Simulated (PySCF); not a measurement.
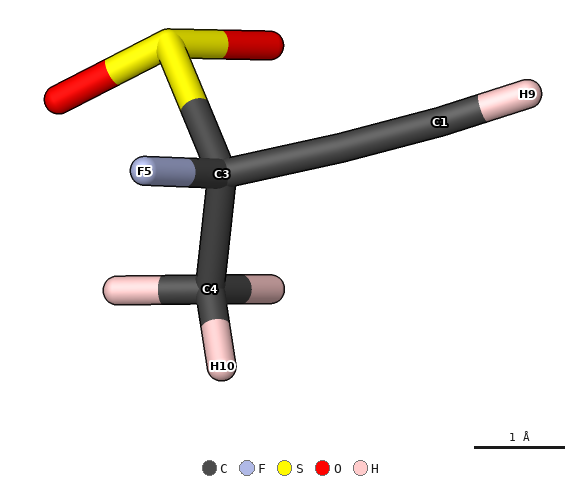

Starting structure of C4H4FO2S (charge −1). Style: stick. Shown at a tilt.

The start comes from GFN2-xTB. Its atoms were then displaced at random by about 0.01 Å.

Level of theory: PBE0-D3(BJ)/def2-SVP geometry optimisation, gas phase in PySCF.

```xyz
12

C     2.1298    1.4008   -0.1901
C     1.2647    0.5942    0.0417
C     0.2268   -0.3345    0.3639
C    -0.3572   -1.0271   -0.8068
F     0.7326   -1.2889    1.2839
S    -1.2679    0.6604    1.3060
O    -2.3093   -0.3865    1.2821
O    -1.4950    1.7395    0.3178
H     2.8116    2.1801   -0.3872
H     0.2939   -1.7176   -1.2958
H    -0.7377   -0.2714   -1.4947
H    -1.2526   -1.5774   -0.4297
```

Question: What does the optimiser find from here?

Answer: O8 moves most after the best rigid fit: 0.28 Å. Largest moves by element: O 0.28 Å, H 0.13 Å, C 0.07 Å, F 0.07 Å, S 0.05 Å. Some distances before and after: C4–H10 1.068 → 1.102 Å, S6–O7 1.477 → 1.508 Å, C3–F5 1.419 → 1.389 Å, C3–S6 2.028 → 2.001 Å. Bond angles that change, for instance: C2–C1–H9 174.3° → 178.3°, C4–C3–S6 107.8° → 104.3°, C3–C4–H10 115.1° → 112.2°. After 10 geometry steps the energy has fallen by 3.38 kcal/mol. The run took 99 s on 1 thread of Arm Neoverse V1 (shared host).

The structure at the end:

```xyz
12

C     2.1851    1.4090   -0.1640
C     1.3061    0.5984    0.0611
C     0.2347   -0.3149    0.3742
C    -0.4092   -0.9860   -0.8025
F     0.6734   -1.2609    1.2921
S    -1.2623    0.6744    1.2600
O    -2.2161   -0.4792    1.4415
O    -1.6380    1.5910    0.1248
H     2.9372    2.1455   -0.3685
H     0.2874   -1.6555   -1.3330
H    -0.7823   -0.2042   -1.4795
H    -1.2766   -1.5456   -0.4152
```

After the run, drawn alike:

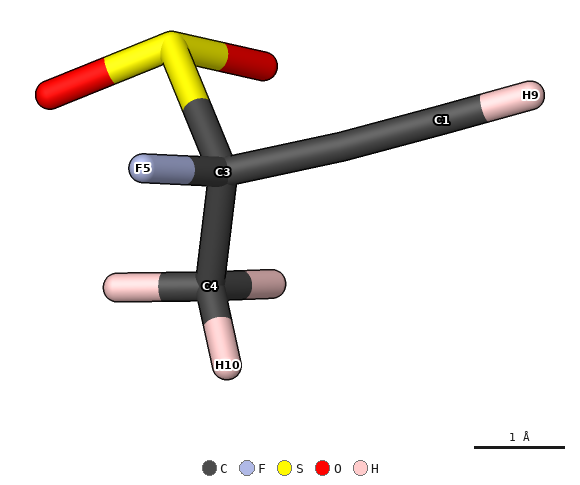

Limits of the set-up: the basis has no diffuse functions, which an anion needs.
